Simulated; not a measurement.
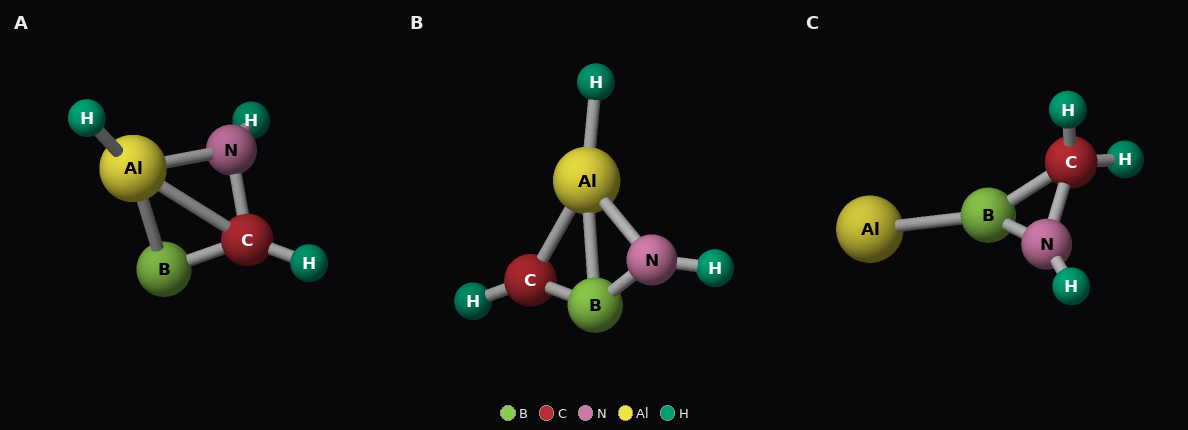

3 stationary structures of one formula. Geometries: PBE0-D4/def2-TZVP. Electronic energies: RHF-CCSD(T) (frozen core)/def2-TZVPP, without zero-point energy. No frequency run is at hand to confirm each as a minimum. Each is one conformer, not always the lowest.

**Which structure is the most stable?**

B is lowest (C1); C lies 28.5 kcal/mol above it (Cs), A lies 48.0 kcal/mol above it (C1).

Timing: 3 timed runs behind this (CCSD(T)/def2-TZVPP; inputs of 7 atoms) took 28 to 31 s of wall time each, on 2 threads of Arm Neoverse V2. The hosts were shared, so the times are rough. The program was a development build.
